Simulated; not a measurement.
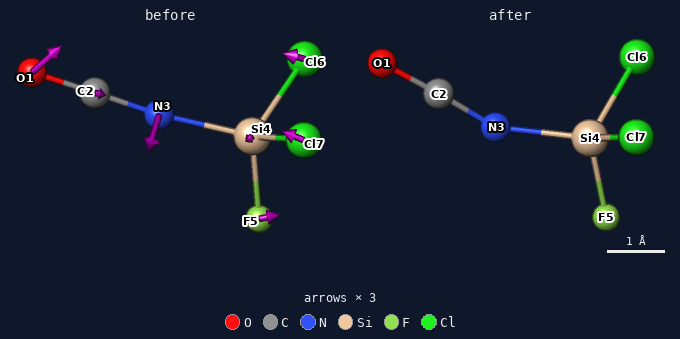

The structure of SiCNOCl$_{2}$F before (left) and after (right) a relaxation, at one scale. The purple arrows give the displacements, magnified 3 times.

The picture is a ball-and-stick view, seen from a free direction.

The start comes from PBE-D4/def2-SVP.

Level of theory: RKS PBE0-D4/def2-TZVP. Set-up: force threshold 0.005 eV/Å; at most 150 steps.

What changed between the two?

After 11 accepted moves (13 points after the start) the energy has fallen by 10.5 kJ/mol. Largest force component: 1.8 eV/Å at the start, 0.0012 eV/Å at the end. The line search rejected the trial steps at points 8, 10 of the run, counted from 0. The forces were under the threshold at step 11 (counted from 0), but the run went on from there. N3 moves most after the best rigid fit: 0.26 Å. By element the largest moves are N 0.26 Å, O 0.25 Å, Cl 0.14 Å, F 0.13 Å, C 0.07 Å, Si 0.06 Å. Near-neighbour distances that change, for instance: Si4–F5 1.618 → 1.573 Å, Si4–Cl6 2.044 → 2.016 Å, O1–C2 1.177 → 1.158 Å, N3–Si4 1.695 → 1.678 Å. Bond angles that change, for instance: C2–N3–Si4 173.7° → 153.8°.

The PBE0-D4/def2-TZVP relaxation behind this (7 atoms in its input) took 80 s of wall time on 4 threads (processor not recorded). The program was a development build.
